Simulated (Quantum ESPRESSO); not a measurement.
# Neighbours in Si₇Ge, shell by shell

Si₇Ge, trigonal, space group R3̄m (No. 166); a = 7.718 Å and c = 18.904 Å. Cell and atoms were relaxed with PBEsol in Quantum ESPRESSO.

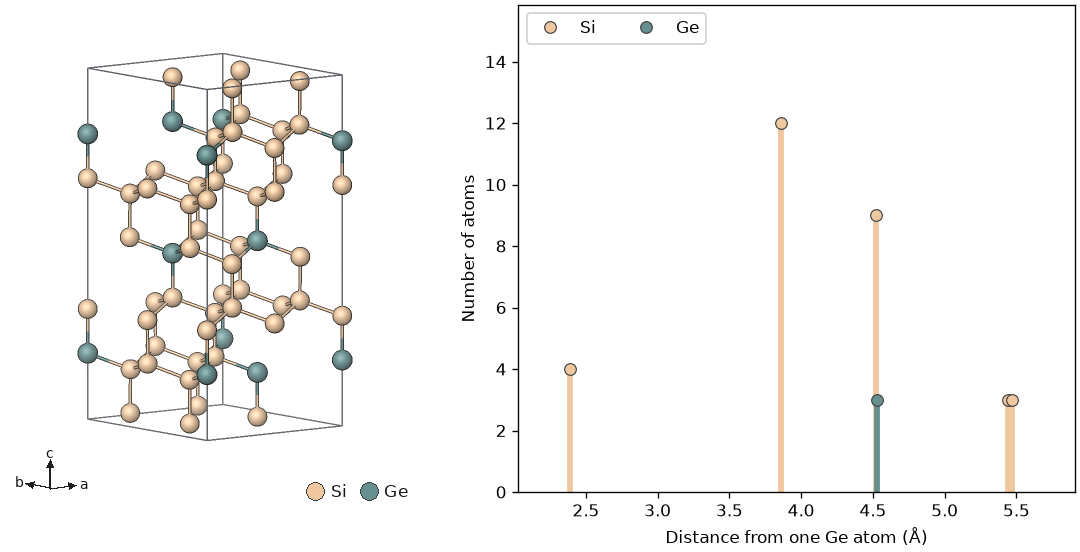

Counting outward from one Ge, the atoms come in shells: 4 Si at 2.39 Å, 12 Si at 3.86 Å, 9 Si at 4.53 Å and 3 Ge at 4.53 Å. These are the distances at which a pair distribution function of the crystal peaks. The nearest other Ge atoms lie 4.53 Å away, 1.89 times as far as the first shell.

| distance (Å) | element | atoms |
| --- | --- | --- |
| 2.389 | Si | 4 |
| 3.859 | Si | 12 |
| 4.525 | Si | 9 |
| 4.525 | Ge | 3 |
| 5.442 | Si | 3 |
| 5.473 | Si | 3 |

This arrangement was built for the calculation; it isn't taken from a measured crystal.

Cost of the run (Quantum ESPRESSO's pw.x, cell relaxation, PBEsol, Si7Ge, 16 atoms, k-mesh 6×6×6, cutoff 45 Ry): 21 min of wall time on 4 MPI ranks of Arm Neoverse V1, shared host.

[This study's Quantum ESPRESSO runs used version 7.5.]
